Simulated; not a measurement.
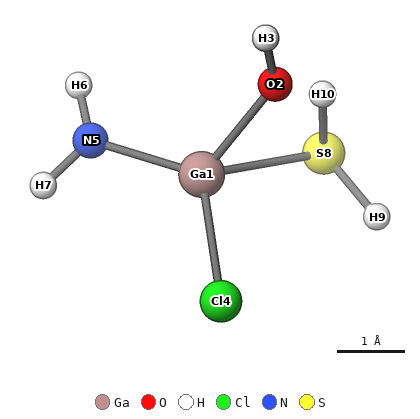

Figure 1. The starting structure (ball-and-stick view, seen at a tilt; atoms are numbered from 1 in the order of the input). Sticks mark near contacts.

## Molecular dynamics of GaNH5SClO (part 1 of 3)

System: GaNH5SClO.
Method: RHF/def2-SVP.

It belongs to a series of runs on one base structure; here: dynamics from the highest image of the converged band. Figures and captions count atoms from 1; the log counts them from 0 in places.

## What the program printed
```
Engine: dft, aarch64-unknown-linux-gnu
Functional definition: HF
  exchange = exact_x
  correlation = 0
1246 factors; integrals over basis functions are off by at most 5.0e-4 eV
mean field evaluation 1: about -79234.9707 eV, gradient 4.3e1 eV
mean field evaluation 2: about -79235.0254 eV, gradient 4.3e1 eV
mean field evaluation 4: about -79238.9720 eV, gradient 3.3e0 eV
mean field evaluation 8: about -79239.0135 eV, gradient 2.8e-4 eV
mean field -79239.01352338 eV, -2911.9800368519 hartree, gradient 1.6e-5 eV, S^2 0.000000; 0 other end points of the search recorded, 0 dependent functions left out
the calculation of the forces begins
reference -79239.01352338 eV, -2911.9800368519 hartree; 42, 42 occupied and 79, 79 virtual orbitals, 1246 factors
md step     0: t =     0.00 fs  T =   300.0 K  F+E_penalty+E_count = -79239.01352338 eV  E_kin = 0.310224 eV  conserved = -79238.70329938 eV  (35 SCF iters)
these checks for a lower state are left out or cut short: starts, cluster_reference, orbital_swaps, neighbouring_geometries, increment
1246 factors; integrals over basis functions are off by at most 4.5e-4 eV
mean field evaluation 16: about -79238.9905 eV, gradient 2.2e-3 eV
mean field -79238.99053955 eV, -2911.9791922118 hartree, gradient 2.6e-5 eV, S^2 0.000000; 0 other end points of the search recorded, 0 dependent functions left out
the calculation of the forces begins
reference -79238.99053955 eV, -2911.9791922118 hartree; 42, 42 occupied and 79, 79 virtual orbitals, 1246 factors
md step     1: t =     0.50 fs  T =   278.7 K  F+E_penalty+E_count = -79238.99053955 eV  E_kin = 0.288205 eV  conserved = -79238.70233453 eV  (35 SCF iters)
[... from here on the SCF iterations and repeated set-up lines of each step are left out, up to the last step ...]
md step     2: t =     1.00 fs  T =   226.4 K  F+E_penalty+E_count = -79238.93462665 eV  E_kin = 0.234150 eV  conserved = -79238.70047712 eV  (35 SCF iters)
md step     3: t =     1.50 fs  T =   169.8 K  F+E_penalty+E_count = -79238.87420007 eV  E_kin = 0.175566 eV  conserved = -79238.69863449 eV  (35 SCF iters)
md step     4: t =     2.00 fs  T =   135.5 K  F+E_penalty+E_count = -79238.83775653 eV  E_kin = 0.140106 eV  conserved = -79238.69765042 eV  (29 SCF iters)
md step     5: t =     2.50 fs  T =   137.9 K  F+E_penalty+E_count = -79238.84058142 eV  E_kin = 0.142631 eV  conserved = -79238.69795072 eV  (28 SCF iters)
md step     6: t =     3.00 fs  T =   172.9 K  F+E_penalty+E_count = -79238.87811378 eV  E_kin = 0.178798 eV  conserved = -79238.69931615 eV  (34 SCF iters)
md step     7: t =     3.50 fs  T =   220.6 K  F+E_penalty+E_count = -79238.92918508 eV  E_kin = 0.228101 eV  conserved = -79238.70108384 eV  (35 SCF iters)
md step     8: t =     4.00 fs  T =   255.2 K  F+E_penalty+E_count = -79238.96634764 eV  E_kin = 0.263847 eV  conserved = -79238.70250036 eV  (35 SCF iters)
md step     9: t =     4.50 fs  T =   256.5 K  F+E_penalty+E_count = -79238.96810844 eV  E_kin = 0.265248 eV  conserved = -79238.70286039 eV  (35 SCF iters)
md step    10: t =     5.00 fs  T =   221.0 K  F+E_penalty+E_count = -79238.93019614 eV  E_kin = 0.228512 eV  conserved = -79238.70168462 eV  (35 SCF iters)
md step    11: t =     5.50 fs  T =   167.1 K  F+E_penalty+E_count = -79238.87212727 eV  E_kin = 0.172783 eV  conserved = -79238.69934390 eV  (35 SCF iters)
md step    12: t =     6.00 fs  T =   128.3 K  F+E_penalty+E_count = -79238.83010808 eV  E_kin = 0.132655 eV  conserved = -79238.69745262 eV  (35 SCF iters)
md step    13: t =     6.50 fs  T =   130.5 K  F+E_penalty+E_count = -79238.83260161 eV  E_kin = 0.134997 eV  conserved = -79238.69760468 eV  (28 SCF iters)
md step    14: t =     7.00 fs  T =   172.2 K  F+E_penalty+E_count = -79238.87753114 eV  E_kin = 0.178037 eV  conserved = -79238.69949391 eV  (34 SCF iters)
md step    15: t =     7.50 fs  T =   227.3 K  F+E_penalty+E_count = -79238.93644834 eV  E_kin = 0.235065 eV  conserved = -79238.70138348 eV  (35 SCF iters)
md step    16: t =     8.00 fs  T =   268.3 K  F+E_penalty+E_count = -79238.97951502 eV  E_kin = 0.277407 eV  conserved = -79238.70210797 eV  (35 SCF iters)
md step    17: t =     8.50 fs  T =   282.6 K  F+E_penalty+E_count = -79238.99386281 eV  E_kin = 0.292187 eV  conserved = -79238.70167547 eV  (34 SCF iters)
md step    18: t =     9.00 fs  T =   275.2 K  F+E_penalty+E_count = -79238.98509645 eV  E_kin = 0.284532 eV  conserved = -79238.70056468 eV  (34 SCF iters)
md step    19: t =     9.50 fs  T =   262.3 K  F+E_penalty+E_count = -79238.97052767 eV  E_kin = 0.271291 eV  conserved = -79238.69923700 eV  (35 SCF iters)
md step    20: t =    10.00 fs  T =   264.3 K  F+E_penalty+E_count = -79238.97149540 eV  E_kin = 0.273290 eV  conserved = -79238.69820498 eV  (36 SCF iters)
md step    21: t =    10.50 fs  T =   296.6 K  F+E_penalty+E_count = -79239.00478667 eV  E_kin = 0.306673 eV  conserved = -79238.69811378 eV  (35 SCF iters)
md step    22: t =    11.00 fs  T =   361.0 K  F+E_penalty+E_count = -79239.07272718 eV  E_kin = 0.373302 eV  conserved = -79238.69942565 eV  (34 SCF iters)
md step    23: t =    11.50 fs  T =   439.8 K  F+E_penalty+E_count = -79239.15674062 eV  E_kin = 0.454827 eV  conserved = -79238.70191332 eV  (34 SCF iters)
md step    24: t =    12.00 fs  T =   500.0 K  F+E_penalty+E_count = -79239.22154734 eV  E_kin = 0.517084 eV  conserved = -79238.70446352 eV  (33 SCF iters)
md step    25: t =    12.50 fs  T =   509.8 K  F+E_penalty+E_count = -79239.23256830 eV  E_kin = 0.527181 eV  conserved = -79238.70538773 eV  (33 SCF iters)
md step    26: t =    13.00 fs  T =   462.0 K  F+E_penalty+E_count = -79239.18110833 eV  E_kin = 0.477730 eV  conserved = -79238.70337788 eV  (33 SCF iters)
md step    27: t =    13.50 fs  T =   389.4 K  F+E_penalty+E_count = -79239.10185634 eV  E_kin = 0.402686 eV  conserved = -79238.69916991 eV  (34 SCF iters)
md step    28: t =    14.00 fs  T =   351.2 K  F+E_penalty+E_count = -79239.05932704 eV  E_kin = 0.363205 eV  conserved = -79238.69612215 eV  (35 SCF iters)
md step    29: t =    14.50 fs  T =   388.3 K  F+E_penalty+E_count = -79239.09869882 eV  E_kin = 0.401520 eV  conserved = -79238.69717884 eV  (35 SCF iters)
md step    30: t =    15.00 fs  T =   486.8 K  F+E_penalty+E_count = -79239.20468344 eV  E_kin = 0.503437 eV  conserved = -79238.70124624 eV  (33 SCF iters)
md step    31: t =    15.50 fs  T =   591.6 K  F+E_penalty+E_count = -79239.31649880 eV  E_kin = 0.611777 eV  conserved = -79238.70472146 eV  (33 SCF iters)
md step    32: t =    16.00 fs  T =   651.3 K  F+E_penalty+E_count = -79239.37909004 eV  E_kin = 0.673497 eV  conserved = -79238.70559339 eV  (33 SCF iters)
md step    33: t =    16.50 fs  T =   648.3 K  F+E_penalty+E_count = -79239.37476605 eV  E_kin = 0.670423 eV  conserved = -79238.70434262 eV  (33 SCF iters)
md step    34: t =    17.00 fs  T =   596.6 K  F+E_penalty+E_count = -79239.31921295 eV  E_kin = 0.616958 eV  conserved = -79238.70225534 eV  (35 SCF iters)
md step    35: t =    17.50 fs  T =   525.3 K  F+E_penalty+E_count = -79239.24337392 eV  E_kin = 0.543202 eV  conserved = -79238.70017207 eV  (34 SCF iters)
md step    36: t =    18.00 fs  T =   465.7 K  F+E_penalty+E_count = -79239.17994782 eV  E_kin = 0.481532 eV  conserved = -79238.69841546 eV  (35 SCF iters)
md step    37: t =    18.50 fs  T =   444.6 K  F+E_penalty+E_count = -79239.15701351 eV  E_kin = 0.459780 eV  conserved = -79238.69723305 eV  (35 SCF iters)
md step    38: t =    19.00 fs  T =   479.7 K  F+E_penalty+E_count = -79239.19310742 eV  E_kin = 0.496012 eV  conserved = -79238.69709521 eV  (35 SCF iters)
md step    39: t =    19.50 fs  T =   571.8 K  F+E_penalty+E_count = -79239.28982748 eV  E_kin = 0.591328 eV  conserved = -79238.69849971 eV  (34 SCF iters)
md step    40: t =    20.00 fs  T =   699.7 K  F+E_penalty+E_count = -79239.42498335 eV  E_kin = 0.723566 eV  conserved = -79238.70141765 eV  (35 SCF iters)
md step    41: t =    20.50 fs  T =   821.4 K  F+E_penalty+E_count = -79239.55425259 eV  E_kin = 0.849360 eV  conserved = -79238.70489209 eV  (34 SCF iters)
md step    42: t =    21.00 fs  T =   889.5 K  F+E_penalty+E_count = -79239.62696052 eV  E_kin = 0.919824 eV  conserved = -79238.70713641 eV  (36 SCF iters)
md step    43: t =    21.50 fs  T =   877.6 K  F+E_penalty+E_count = -79239.61379190 eV  E_kin = 0.907518 eV  conserved = -79238.70627387 eV  (34 SCF iters)
md step    44: t =    22.00 fs  T =   804.5 K  F+E_penalty+E_count = -79239.53383679 eV  E_kin = 0.831896 eV  conserved = -79238.70194070 eV  (34 SCF iters)
md step    45: t =    22.50 fs  T =   734.5 K  F+E_penalty+E_count = -79239.45647448 eV  E_kin = 0.759502 eV  conserved = -79238.69697261 eV  (35 SCF iters)
md step    46: t =    23.00 fs  T =   735.5 K  F+E_penalty+E_count = -79239.45660427 eV  E_kin = 0.760557 eV  conserved = -79238.69604699 eV  (35 SCF iters)
md step    47: t =    23.50 fs  T =   819.7 K  F+E_penalty+E_count = -79239.54777975 eV  E_kin = 0.847600 eV  conserved = -79238.70017968 eV  (35 SCF iters)
md step    48: t =    24.00 fs  T =   932.0 K  F+E_penalty+E_count = -79239.66875029 eV  E_kin = 0.963779 eV  conserved = -79238.70497093 eV  (33 SCF iters)
md step    49: t =    24.50 fs  T =  1003.9 K  F+E_penalty+E_count = -79239.74468906 eV  E_kin = 1.038157 eV  conserved = -79238.70653194 eV  (33 SCF iters)
md step    50: t =    25.00 fs  T =  1005.9 K  F+E_penalty+E_count = -79239.74517537 eV  E_kin = 1.040131 eV  conserved = -79238.70504413 eV  (34 SCF iters)
md step    51: t =    25.50 fs  T =   951.7 K  F+E_penalty+E_count = -79239.68663772 eV  E_kin = 0.984149 eV  conserved = -79238.70248887 eV  (34 SCF iters)
md step    52: t =    26.00 fs  T =   875.2 K  F+E_penalty+E_count = -79239.60528535 eV  E_kin = 0.905060 eV  conserved = -79238.70022500 eV  (35 SCF iters)
md step    53: t =    26.50 fs  T =   809.5 K  F+E_penalty+E_count = -79239.53576123 eV  E_kin = 0.837116 eV  conserved = -79238.69864539 eV  (35 SCF iters)
md step    54: t =    27.00 fs  T =   779.0 K  F+E_penalty+E_count = -79239.50328788 eV  E_kin = 0.805517 eV  conserved = -79238.69777087 eV  (35 SCF iters)
md step    55: t =    27.50 fs  T =   797.0 K  F+E_penalty+E_count = -79239.52190869 eV  E_kin = 0.824158 eV  conserved = -79238.69775029 eV  (35 SCF iters)
md step    56: t =    28.00 fs  T =   863.5 K  F+E_penalty+E_count = -79239.59177027 eV  E_kin = 0.892902 eV  conserved = -79238.69886815 eV  (35 SCF iters)
md step    57: t =    28.50 fs  T =   961.5 K  F+E_penalty+E_count = -79239.69536928 eV  E_kin = 0.994254 eV  conserved = -79238.70111532 eV  (33 SCF iters)
md step    58: t =    29.00 fs  T =  1058.8 K  F+E_penalty+E_count = -79239.79874685 eV  E_kin = 1.094909 eV  conserved = -79238.70383801 eV  (34 SCF iters)
md step    59: t =    29.50 fs  T =  1118.3 K  F+E_penalty+E_count = -79239.86229069 eV  E_kin = 1.156375 eV  conserved = -79238.70591608 eV  (33 SCF iters)
md step    60: t =    30.00 fs  T =  1114.3 K  F+E_penalty+E_count = -79239.85843508 eV  E_kin = 1.152259 eV  conserved = -79238.70617588 eV  (33 SCF iters)
md step    61: t =    30.50 fs  T =  1050.5 K  F+E_penalty+E_count = -79239.78993674 eV  E_kin = 1.086303 eV  conserved = -79238.70363383 eV  (33 SCF iters)
md step    62: t =    31.00 fs  T =   970.8 K  F+E_penalty+E_count = -79239.70267583 eV  E_kin = 1.003916 eV  conserved = -79238.69876029 eV  (35 SCF iters)
md step    63: t =    31.50 fs  T =   944.7 K  F+E_penalty+E_count = -79239.67260125 eV  E_kin = 0.976894 eV  conserved = -79238.69570707 eV  (35 SCF iters)
md step    64: t =    32.00 fs  T =  1010.3 K  F+E_penalty+E_count = -79239.74337396 eV  E_kin = 1.044769 eV  conserved = -79238.69860467 eV  (35 SCF iters)
md step    65: t =    32.50 fs  T =  1129.0 K  F+E_penalty+E_count = -79239.87180471 eV  E_kin = 1.167428 eV  conserved = -79238.70437674 eV  (34 SCF iters)
md step    66: t =    33.00 fs  T =  1221.5 K  F+E_penalty+E_count = -79239.97029515 eV  E_kin = 1.263114 eV  conserved = -79238.70718150 eV  (33 SCF iters)
md step    67: t =    33.50 fs  T =  1241.3 K  F+E_penalty+E_count = -79239.98958108 eV  E_kin = 1.283564 eV  conserved = -79238.70601665 eV  (33 SCF iters)
md step    68: t =    34.00 fs  T =  1195.5 K  F+E_penalty+E_count = -79239.93942093 eV  E_kin = 1.236193 eV  conserved = -79238.70322798 eV  (33 SCF iters)
md step    69: t =    34.50 fs  T =  1119.3 K  F+E_penalty+E_count = -79239.85816365 eV  E_kin = 1.157426 eV  conserved = -79238.70073758 eV  (34 SCF iters)
md step    70: t =    35.00 fs  T =  1048.4 K  F+E_penalty+E_count = -79239.78331549 eV  E_kin = 1.084168 eV  conserved = -79238.69914724 eV  (35 SCF iters)
md step    71: t =    35.50 fs  T =  1007.5 K  F+E_penalty+E_count = -79239.74020585 eV  E_kin = 1.041813 eV  conserved = -79238.69839272 eV  (35 SCF iters)
md step    72: t =    36.00 fs  T =  1008.5 K  F+E_penalty+E_count = -79239.74126298 eV  E_kin = 1.042849 eV  conserved = -79238.69841419 eV  (35 SCF iters)
md step    73: t =    36.50 fs  T =  1051.1 K  F+E_penalty+E_count = -79239.78627550 eV  E_kin = 1.086907 eV  conserved = -79238.69936842 eV  (34 SCF iters)
md step    74: t =    37.00 fs  T =  1120.9 K  F+E_penalty+E_count = -79239.86043386 eV  E_kin = 1.159084 eV  conserved = -79238.70134994 eV  (34 SCF iters)
md step    75: t =    37.50 fs  T =  1189.5 K  F+E_penalty+E_count = -79239.93401780 eV  E_kin = 1.230063 eV  conserved = -79238.70395448 eV  (34 SCF iters)
md step    76: t =    38.00 fs  T =  1222.0 K  F+E_penalty+E_count = -79239.96977690 eV  E_kin = 1.263655 eV  conserved = -79238.70612175 eV  (34 SCF iters)
md step    77: t =    38.50 fs  T =  1193.3 K  F+E_penalty+E_count = -79239.94022719 eV  E_kin = 1.234015 eV  conserved = -79238.70621243 eV  (34 SCF iters)
md step    78: t =    39.00 fs  T =  1112.0 K  F+E_penalty+E_count = -79239.85258258 eV  E_kin = 1.149853 eV  conserved = -79238.70272937 eV  (34 SCF iters)
md step    79: t =    39.50 fs  T =  1034.0 K  F+E_penalty+E_count = -79239.76654348 eV  E_kin = 1.069198 eV  conserved = -79238.69734585 eV  (35 SCF iters)
md step    80: t =    40.00 fs  T =  1031.4 K  F+E_penalty+E_count = -79239.76270297 eV  E_kin = 1.066519 eV  conserved = -79238.69618354 eV  (35 SCF iters)
md step    81: t =    40.50 fs  T =  1116.9 K  F+E_penalty+E_count = -79239.85638468 eV  E_kin = 1.155002 eV  conserved = -79238.70138252 eV  (35 SCF iters)
md step    82: t =    41.00 fs  T =  1222.4 K  F+E_penalty+E_count = -79239.97070426 eV  E_kin = 1.264020 eV  conserved = -79238.70668392 eV  (34 SCF iters)
md step    83: t =    41.50 fs  T =  1271.1 K  F+E_penalty+E_count = -79240.02170635 eV  E_kin = 1.314383 eV  conserved = -79238.70732289 eV  (34 SCF iters)
md step    84: t =    42.00 fs  T =  1243.1 K  F+E_penalty+E_count = -79239.99003380 eV  E_kin = 1.285443 eV  conserved = -79238.70459052 eV  (33 SCF iters)
md step    85: t =    42.50 fs  T =  1168.3 K  F+E_penalty+E_count = -79239.90953410 eV  E_kin = 1.208121 eV  conserved = -79238.70141311 eV  (38 SCF iters)
md step    86: t =    43.00 fs  T =  1089.2 K  F+E_penalty+E_count = -79239.82569937 eV  E_kin = 1.126370 eV  conserved = -79238.69932985 eV  (35 SCF iters)
md step    87: t =    43.50 fs  T =  1036.6 K  F+E_penalty+E_count = -79239.77043139 eV  E_kin = 1.071896 eV  conserved = -79238.69853489 eV  (35 SCF iters)
md step    88: t =    44.00 fs  T =  1023.3 K  F+E_penalty+E_count = -79239.75686148 eV  E_kin = 1.058189 eV  conserved = -79238.69867246 eV  (35 SCF iters)
md step    89: t =    44.50 fs  T =  1048.4 K  F+E_penalty+E_count = -79239.78356656 eV  E_kin = 1.084175 eV  conserved = -79238.69939175 eV  (35 SCF iters)
md step    90: t =    45.00 fs  T =  1101.5 K  F+E_penalty+E_count = -79239.83958992 eV  E_kin = 1.138989 eV  conserved = -79238.70060093 eV  (35 SCF iters)
md step    91: t =    45.50 fs  T =  1164.1 K  F+E_penalty+E_count = -79239.90620327 eV  E_kin = 1.203772 eV  conserved = -79238.70243084 eV  (34 SCF iters)
md step    92: t =    46.00 fs  T =  1209.9 K  F+E_penalty+E_count = -79239.95600469 eV  E_kin = 1.251144 eV  conserved = -79238.70486064 eV  (34 SCF iters)
md step    93: t =    46.50 fs  T =  1207.2 K  F+E_penalty+E_count = -79239.95526432 eV  E_kin = 1.248343 eV  conserved = -79238.70692134 eV  (34 SCF iters)
md step    94: t =    47.00 fs  T =  1136.2 K  F+E_penalty+E_count = -79239.88097298 eV  E_kin = 1.174935 eV  conserved = -79238.70603783 eV  (34 SCF iters)
md step    95: t =    47.50 fs  T =  1022.4 K  F+E_penalty+E_count = -79239.75775824 eV  E_kin = 1.057289 eV  conserved = -79238.70046968 eV  (34 SCF iters)
md step    96: t =    48.00 fs  T =   946.6 K  F+E_penalty+E_count = -79239.67397905 eV  E_kin = 0.978850 eV  conserved = -79238.69512935 eV  (35 SCF iters)
md step    97: t =    48.50 fs  T =   975.2 K  F+E_penalty+E_count = -79239.70604378 eV  E_kin = 1.008482 eV  conserved = -79238.69756155 eV  (34 SCF iters)
```

Run time: the run behind this (10 atoms in its input) needed 8.2 min of wall time on 2 threads of Arm Neoverse V1, with a peak memory of 0.3 GiB. Launch command: `dft run input.yaml --threads 2 --pin off --max-ram 3072MiB --backend cpu --events-out ev --progress --plain --runs-dir out`. The host was shared, and the program was a development build.
